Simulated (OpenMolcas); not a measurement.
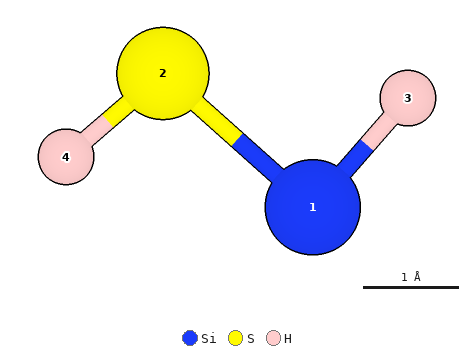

The structure (ball-and-stick view, seen on its broad side; atoms are numbered from 1 in the order of the input). Bond lengths as drawn: H–S 1.35 Å, H–Si 1.52 Å and S–Si 2.12 Å.

## Single-point calculation of SiH₂S (charge +1)

SiH₂S, charge +1, multiplicity 2, computed with HF/STO-3G, UHF (OpenMolcas 26.06).

The geometry is that of the parent species in another charge or spin state. The geometry comes from this level: PBE0-D4/def2-TZVP.

### Input
```
>>> EXPORT MOLCAS_PRINT=2

&gateway
 baslib=$CurrDir
 coord
 4
 bohr
 Si    -0.49662003    -2.03032175     0.30443488
 S      0.35999283     1.81186941    -0.39041742
 H      1.92279633    -2.25028587     1.85457722
 H     -1.68128933     2.35459875    -1.80695612
 basis=STO-3G
 group=NoSym

&seward

&scf
 uhf
 charge=1
 spin=2
 scramble=0.25
 prorbitals=1 1
```

Launched with:
```bash
export MOLCAS_MEM=1860
pymolcas step1.inp > step1.log
```

### The program's output
```
--- Start Module: gateway ---

                                              &GATEWAY

                       available to each process: 1.9 GB of memory, 1 thread

 Basis Set     1 Label: SI.STO-3G
 Basis set is read from library:.
 basistype.tbl is not found

 Basis Set     2 Label: S.STO-3G
 Basis set is read from library:.
 basistype.tbl is not found

 Basis Set     3 Label: H.STO-3G
 Basis set is read from library:.
 basistype.tbl is not found

++    Symmetry information:
      ---------------------

                    Character Table for C1

                             E
                    a        1  x, y, xy, Rz, z, xz, Ry, yz, Rx, I
--

++    Basis set information:
      ----------------------

      Basis set label: SI.STO-3G.........

      Electronic valence basis set:
      ------------------
      Associated Effective Charge  14.000000 au
      Associated Actual Charge     14.000000 au
      Nuclear Model: Point charge

      Shell  nPrim  nBasis  Cartesian Spherical Contaminant
         s       9       3        X
         p       6       2        X

      Basis set label: S.STO-3G.........

      Electronic valence basis set:
      ------------------
      Associated Effective Charge  16.000000 au
      Associated Actual Charge     16.000000 au
      Nuclear Model: Point charge

      Shell  nPrim  nBasis  Cartesian Spherical Contaminant
         s       9       3        X
         p       6       2        X

      Basis set label: H.STO-3G.........

      Electronic valence basis set:
      ------------------
      Associated Effective Charge   1.000000 au
      Associated Actual Charge      1.000000 au
      Nuclear Model: Point charge

      Shell  nPrim  nBasis  Cartesian Spherical Contaminant
         s       3       1        X
--

++    Molecular structure info:
      -------------------------

                    ************************************************
                    **** Cartesian Coordinates / bohr, angstrom ****
                    ************************************************

     Center  Label                x              y              z                     x              y              z
        1      SI1             -0.496620      -2.030322       0.304435             -0.262800      -1.074400       0.161100
        2      S2               0.359993       1.811869      -0.390417              0.190500       0.958800      -0.206600
        3      H3               1.922796      -2.250286       1.854577              1.017500      -1.190800       0.981400
        4      H4              -1.681289       2.354599      -1.806956             -0.889700       1.246000      -0.956200

                    ***************************************
                    *    InterNuclear Distances / bohr    *
                    ***************************************

               1 SI1           2 S2            3 H3            4 H4
    1 SI1      0.000000
    2 S2       3.997379        0.000000
    3 H3       2.881823        4.897291        0.000000
    4 H4       5.008886        2.543220        6.899364        0.000000

                    *******************************************
                    *    InterNuclear Distances / angstrom    *
                    *******************************************

               1 SI1           2 S2            3 H3            4 H4
    1 SI1      0.000000
    2 S2       2.115322        0.000000
    3 H3       1.524995        2.591535        0.000000
    4 H4       2.650588        1.345814        3.650986        0.000000
--

            Nuclear Potential Energy             73.39307789 au

--- Stop Module: gateway /rc=_RC_ALL_IS_WELL_ ---

--- Start Module: seward ---

                                              &SEWARD

                       available to each process: 1.9 GB of memory, 1 thread

               SEWARD will generate:
                  Multipole Moment integrals up to order  2
                  Kinetic Energy integrals
                  Nuclear Attraction integrals (point charge)
                  One-Electron Hamiltonian integrals
                  Velocity integrals
                  Orbital angular momentum around ( -0.0345   0.0199  -0.0632 )
                  Velocity quadrupole around ( -0.0345   0.0199  -0.0632 )
                  Two-Electron Repulsion integrals

                   Integrals are discarded if absolute value <: 1.00E-14
                   Integral cutoff threshold is set to       <: 1.00E-16

            Nuclear Potential Energy             73.39307789 au

      Basis set specifications :
      Symmetry species         a
      Basis functions           20

--- Stop Module: seward /rc=_RC_ALL_IS_WELL_ ---
--- Module seward spent 1 second ---

--- Start Module: scf ---

                                                &SCF

                       available to each process: 1.9 GB of memory, 1 thread

++    Input section:
      --------------

      Header of the integral files:

      Cartesian coordinates in angstrom:
      -----------------------------------------------------
      No.  Label        X            Y            Z
      -----------------------------------------------------
       1   SI1       -0.26280000  -1.07440000   0.16110000
       2   S2         0.19050000   0.95880000  -0.20660000
       3   H3         1.01750000  -1.19080000   0.98140000
       4   H4        -0.88970000   1.24600000  -0.95620000
      -----------------------------------------------------
      Nuclear repulsion energy =   73.39307789
--

++    Orbital specifications:
      -----------------------

      Symmetry species               1
                                     a
      Frozen orbitals                0
      Start temperature = 0.500
      End temperature   = 0.010
      Temperature Factor= 0.460
      Deleted orbitals               0
      Total number of orbitals      20
      Number of basis functions     20
--

      Molecular charge                           1.000

++    Optimization specifications:
      ----------------------------

      SCF Algorithm: Conventional USCF
      D(i)-D(i-1) density differences are used
      Number of density matrices in core                 5
      Maximum number of NDDO SCF iterations            400
      Maximum number of HF SCF iterations              400
      Threshold for SCF energy change             1.00E-09
      Threshold for density matrix                1.00E-04
      Threshold for Fock matrix                   1.50E-04
      Threshold for linear dependence             1.00E-09
      Threshold at which DIIS is turned on        1.50E-01
      Maximum depth in the DIIS procedure                5
      Maximum depth in the BFGS Hessian update          30
      Threshold at which QNR/C2DIIS is turned on  7.50E-02
      Threshold for Norm(delta) (QNR/C2DIIS)      1.00E-03
      All orbitals punched on: UHFORB
--

      Input vectors read from INPORB
      Orbital file label: *Guess orbitals
      Start orbitals are scrambled in order to introduce symmetry breaking

++ Convergence information
                               UHF SCF        iterations: Energy and convergence statistics

Iter     Tot. SCF        One-elec.       Two-elec.     Energy      Max Dij or  Max Fij      DNorm      TNorm      AccCon     Time
         Energy          Energy          Energy        Change      Delta Norm                                                in Sec.
   1  -676.847592052 -1080.464244867   330.223574923   0.00E+00    1.65E-01*   6.09E+00*    8.91E+00   9.67E+01   None         0.
   2  -677.920320288 -1081.814222200   330.500824020  -1.07E+00*   4.32E-01*   5.04E-01*    4.20E+00   9.68E+01   EDIIS        0.
   3  -679.183111851 -1083.064963113   330.488773371  -1.26E+00*   1.35E-01*   6.82E-02*    3.84E+00   9.68E+01   EDIIS        0.
   4  -679.571252992 -1083.291315450   330.326984566  -3.88E-01*   1.15E-01*   5.82E-02*    1.42E+00   9.68E+01   EDIIS        0.
   5  -679.668660534 -1083.074929912   330.013191486  -9.74E-02*   7.52E-02*   1.83E-02*    8.88E-01   9.68E+01   EDIIS        0.
   6  -679.681760197 -1083.229924072   330.155085984  -1.31E-02*   4.19E-02*   1.22E-02*    3.10E-01   9.68E+01   EDIIS        0.
   7  -679.684352632 -1083.169554333   330.092123809  -2.59E-03*   3.76E-02*   8.97E-03*    1.88E-01   9.68E+01   EDIIS        0.

       Fermi aufbau procedure completed!
      nOcc(alpha)=   16
      nOcc(beta) =   15

   8  -679.685561601 -1083.194094331   330.115454839  -1.21E-03*   3.36E-02*   2.28E-03*    1.25E-01   9.68E+01   c2DIIS       0.
   9  -679.685862178 -1083.190351140   330.111411071  -3.01E-04*   4.97E-02*   4.98E-03*    1.09E-01   9.68E+01   QNRc2DIIS    0.
  10  -679.686418491 -1083.186540183   330.107043800  -5.56E-04*   2.14E-01*   4.56E-03*    8.23E-02   9.68E+01   QNRc2DIIS    0.
  11  -679.687445520 -1083.187857969   330.107334558  -1.03E-03*   2.35E-02*   4.66E-03*    3.52E-01   9.68E+01   QNRc2DIIS    0.
  12  -679.687600407 -1083.186201682   330.105523383  -1.55E-04*   1.11E-01*   3.44E-03*    4.29E-02   9.68E+01   QNRc2DIIS    0.
  13  -679.687952562 -1083.198813961   330.117783507  -3.52E-04*   6.95E-02*   2.34E-03*    1.99E-01   9.68E+01   QNRc2DIIS    0.
  14  -679.688031462 -1083.200654050   330.119544696  -7.89E-05*   3.77E-02*   1.15E-03*    1.17E-01   9.68E+01   QNRc2DIIS    0.
  15  -679.688063570 -1083.207992877   330.126851416  -3.21E-05*   4.43E-02*   8.96E-04*    6.25E-02   9.68E+01   QNRc2DIIS    0.
  16  -679.688089510 -1083.207539108   330.126371706  -2.59E-05*   3.77E-03*   3.00E-04*    7.49E-02   9.68E+01   QNRc2DIIS    0.
  17  -679.688090625 -1083.208436746   330.127268230  -1.11E-06*   5.32E-03*   2.34E-04*    6.70E-03   9.68E+01   QNRc2DIIS    0.
  18  -679.688092166 -1083.209260191   330.128090134  -1.54E-06*   1.46E-03*   8.02E-05     9.00E-03   9.68E+01   QNRc2DIIS    0.
  19  -679.688092280 -1083.209318036   330.128147864  -1.14E-07*   1.15E-03*   4.42E-05     2.51E-03   9.68E+01   QNRc2DIIS    0.
  20  -679.688092359 -1083.209564297   330.128394047  -7.85E-08*   3.82E-04    2.42E-05     1.95E-03   9.68E+01   QNRc2DIIS    0.
  21  -679.688092368 -1083.209652304   330.128482044  -9.69E-09*   4.70E-04    1.64E-05     6.15E-04   9.68E+01   QNRc2DIIS    0.
  22  -679.688092375 -1083.209800740   330.128630473  -7.20E-09*   2.03E-04    6.66E-06     7.51E-04   9.68E+01   QNRc2DIIS    0.
  23  -679.688092377 -1083.209848008   330.128677739  -1.69E-09*   2.00E-04    6.37E-06     3.26E-04   9.68E+01   QNRc2DIIS    0.
  24  -679.688092379 -1083.209862234   330.128691964  -1.55E-09*   1.73E-05    1.85E-06     3.36E-04   9.68E+01   QNRc2DIIS    0.
  25  -679.688092379 -1083.209860257   330.128689986  -3.76E-11    1.64E-05    1.10E-06     2.84E-05   9.68E+01   QNRc2DIIS    0.

       Convergence after  25 Iterations
--

 *****************************************************************************************************************************
 *                                             SCF/KS-DFT Program, Final results                                             *
 *                                                       Final Results                                                       *
 *****************************************************************************************************************************

::    Total SCF energy                               -679.6880923787
      One-electron energy                           -1083.2098602567
      Two-electron energy                             330.1286899864
      Nuclear repulsion energy                         73.3930778917
      Kinetic energy (interpolated)                   670.2202250888
      Virial theorem                                    1.0141265019
      Total spin, S(S+1)                                0.7705080511
      Total spin, S                                     0.5102019853
      Max non-diagonal density matrix element           0.0000111360
      Max non-diagonal Fock matrix element              0.0000015993

      All orbitals with orbital energies smaller than  E(LUMO)+0.5 are printed

++    Molecular orbitals:
      -------------------

      Title: UHF orbitals (alpha)

      Molecular orbitals for symmetry species 1: a

          Orbital            1         2         3         4         5         6         7         8         9        10
          Energy          -91.0520  -68.3176   -8.9487   -6.5866   -6.5782   -6.5737   -6.3046   -4.3327   -4.3212   -4.3194
          Occ. No.          1.0000    1.0000    1.0000    1.0000    1.0000    1.0000    1.0000    1.0000    1.0000    1.0000

          Orbital           11        12        13        14        15        16        17        18        19        20
          Energy           -1.1717   -0.8938   -0.7082   -0.6513   -0.5841   -0.5508   -0.1075    0.0932    0.2343    0.2524
          Occ. No.          1.0000    1.0000    1.0000    1.0000    1.0000    1.0000    0.0000    0.0000    0.0000    0.0000

--

      All orbitals with orbital energies smaller than  E(LUMO)+0.5 are printed

++    Molecular orbitals:
      -------------------

      Title: UHF orbitals (beta)

      Molecular orbitals for symmetry species 1: a

          Orbital            1         2         3         4         5         6         7         8         9        10
          Energy          -91.0495  -68.3116   -8.9454   -6.5775   -6.5735   -6.5695   -6.2935   -4.3187   -4.3160   -4.3050
          Occ. No.          1.0000    1.0000    1.0000    1.0000    1.0000    1.0000    1.0000    1.0000    1.0000    1.0000

          Orbital           11        12        13        14        15        16        17        18        19        20
          Energy           -1.1461   -0.8460   -0.6717   -0.5871   -0.5466   -0.1856   -0.0730    0.1540    0.2471    0.2913
          Occ. No.          1.0000    1.0000    1.0000    1.0000    1.0000    0.0000    0.0000    0.0000    0.0000    0.0000

--

++    Molecular charges:
      ------------------

      Mulliken charges per centre and basis function type
      ---------------------------------------------------

                            SI1                     S2                      H3                      H4
                     alpha        beta       alpha        beta       alpha        beta       alpha        beta
      1s           2.8669      2.6860      2.9397      2.9436      0.5644      0.4743      0.4736      0.4776
      2px          1.4369      1.1990      1.6865      1.6304      0.0000      0.0000      0.0000      0.0000
      2pz          1.2114      1.1903      1.7785      1.7964      0.0000      0.0000      0.0000      0.0000
      2py          1.3910      1.2048      1.6512      1.3975      0.0000      0.0000      0.0000      0.0000
      Total        6.9061      6.2802      8.0559      7.7679      0.5644      0.4743      0.4736      0.4776
      Total             13.1863                 15.8238                  1.0387                  0.9511

      Charge            0.8137                  0.1762                 -0.0387                  0.0489

      Total electronic charge=   31.000000

      Total            charge=    1.000000
--

++    Molecular orbitals:
      -------------------

      Title: Natural orbitals

      Molecular orbitals for symmetry species 1: a

          Orbital            1         2         3         4         5         6         7         8         9        10
          Energy          -91.0507  -68.3146   -8.9466   -6.5774   -6.5771   -6.5736   -6.2988   -4.3186   -4.3169   -4.3155
          Occ. No.          2.0000    2.0000    2.0000    2.0000    2.0000    2.0000    2.0000    2.0000    2.0000    2.0000

          Orbital           11        12        13        14        15        16        17        18        19        20
          Energy           -0.7777   -1.1228   -0.7568   -0.5503   -0.6751   -0.3906    0.1497   -0.0904    0.2353    0.2453
          Occ. No.          2.0000    2.0000    1.9995    1.9993    1.9910    1.0000    0.0090    0.0007    0.0005    0.0000

--

++    Molecular properties:
      ---------------------

      Charge (e):
                      =    1.0000
      Dipole Moment (debye):
      Origin of the operator (angstrom)=   -0.0183    0.0105   -0.0335
                   X= -1.8339E+00               Y= -3.2871E+00               Z= -7.6801E-02           Total=  3.7649E+00
      Center of Charge (angstrom)
                     X=   -0.40008942               Y=   -0.67384138               Z=   -0.04944338
      Quadrupole Moment (debye*angstrom):
      Origin of the operator (angstrom)=   -0.0183    0.0105   -0.0335
                  XX= -2.0167E+01              XY=  5.7469E-01              XZ= -2.4321E-01              YY= -1.4026E+01
                  YZ= -1.5627E+00              ZZ= -1.9726E+01
      In traceless form (debye*angstrom)
                  XX= -3.2911E+00              XY=  8.6204E-01              XZ= -3.6482E-01              YY=  5.9208E+00
                  YZ= -2.3440E+00              ZZ= -2.6297E+00
--

--- Stop Module: scf /rc=_RC_ALL_IS_WELL_ ---
--- Module scf spent 1 second ---

.##################.
.# Happy landing! #.
.##################.

    Timing: Wall=2.99 User=2.42 System=0.55
```

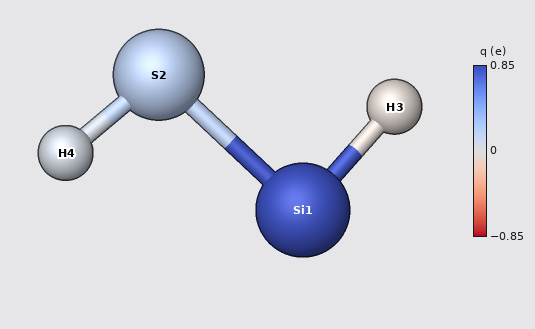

Mulliken charges, as the colour of each atom (ball-and-stick view, seen at a tilt; atoms are numbered from 1 in the order of the input). By element: Si +0.81, S +0.18 and H −0.04 to +0.05 e.

### Summary

```csv
quantity,value
outcome,converged
total energy,−679.688092 hartree
basis functions,20
⟨S²⟩,0.771
hardware,"1 thread of Intel Xeon @ 2.50GHz (Skylake/Cascade Lake), 12 GiB of memory available, shared host"
wall time,3.3 s
peak memory,0.37 GiB
```
